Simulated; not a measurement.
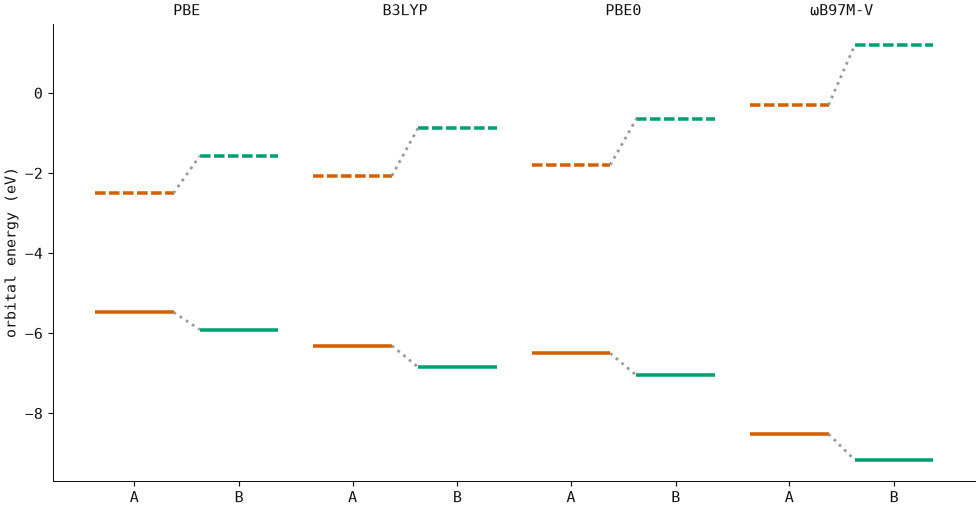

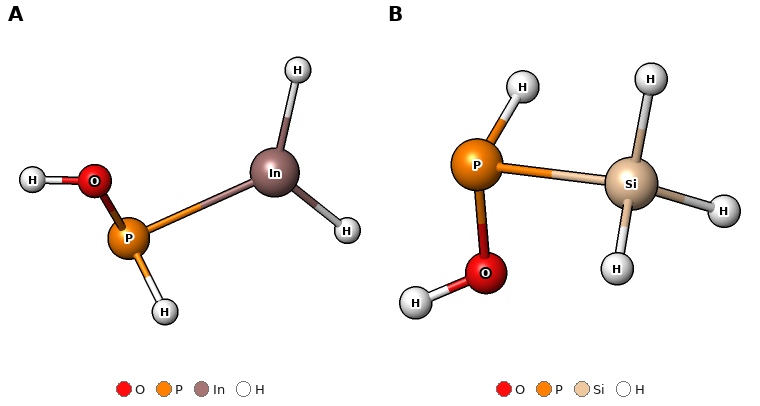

One change: A, InPH₄O (SMILES O[PH][InH2], trivalent P–OH tautomer), becomes B, SiPH₅O (SMILES OP[SiH3], trivalent P–OH tautomer). InH₂ on P is replaced by SiH₃. HOMO (solid) and LUMO (dashed) computed in def2-TZVPP at PBE0-D4/def2-TZVP geometries, both minima by their frequencies, gas phase. Empty levels above zero depend strongly on the basis.

What does the change do to HOMO and LUMO?

PBE: the HOMO falls by 0.43 eV, the LUMO rises by 0.93 eV, and the separation goes from 2.98 to 4.34 eV. B3LYP: the HOMO falls by 0.54 eV, the LUMO rises by 1.20 eV, and the separation goes from 4.25 to 5.98 eV. PBE0: the HOMO falls by 0.55 eV, the LUMO rises by 1.15 eV, and the separation goes from 4.71 to 6.41 eV. ωB97M-V: the HOMO falls by 0.65 eV, the LUMO rises by 1.50 eV, and the separation goes from 8.22 to 10.37 eV.

Do the functionals agree on the effect?

They agree on the direction for both levels; the HOMO shift lies between −0.65 and −0.43 eV and the LUMO shift between 0.93 and 1.50 eV, while the separations themselves differ by up to 6.0 eV between functionals.

Note: core potentials past krypton; spin-orbit coupling is left out, and with In it can shift these values.
